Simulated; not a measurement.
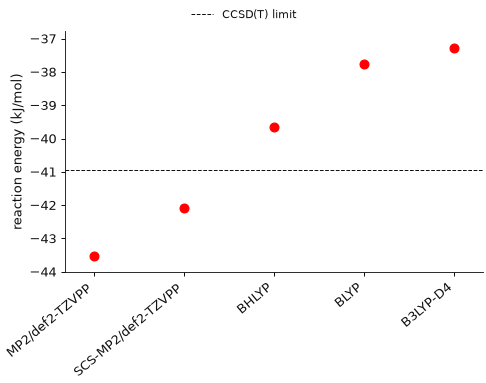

Electronic reaction energy of Si₂N₂H₈ (N[SiH](N)[SiH3]) + CH₅ClSn ([CH3][SnH2][Cl]) → CH₇ClSiSn ([CH3][SnH]([SiH3])[Cl]) + SiN₂H₆ (N[SiH2]N) (SMILES in brackets) at several levels (functionals in def2-TZVPP unless a basis is named), isolated molecules at PBE0-D4 triple-zeta geometries, minima by their frequencies, no zero-point or thermal terms. The line is frozen-core CCSD(T) at the basis limit (MP2 extrapolated from triple and quadruple zeta, plus CCSD(T) less MP2 in a smaller set). No dispersion term is added to BHLYP and BLYP. The distance of MP2/def2-TZVPP and SCS-MP2/def2-TZVPP to the limit includes basis error. Core potentials past Kr. The limit lies 4.3 kJ/mol from CCSD(T)/def2-TZVPP, so the line itself is uncertain by a part of that.

**What do zero-point energy and temperature add?**

Zero-point change 3.1 kJ/mol; at 298.15 K and 1 bar the CCSD(T) limit plus thermal terms gives an enthalpy of reaction of −37.3 and a free energy of −36.6 kJ/mol (harmonic PBE0-D4 modes, ideal gas).

**What range do the values span, the line included?**

From −43.5 kJ/mol (MP2/def2-TZVPP) to −37.3 kJ/mol (B3LYP-D4).

Caveats: outer-core shells are correlated without core-valence functions, which makes the correlated values less sure; spin-orbit coupling is left out, and with Sn it can shift these values.
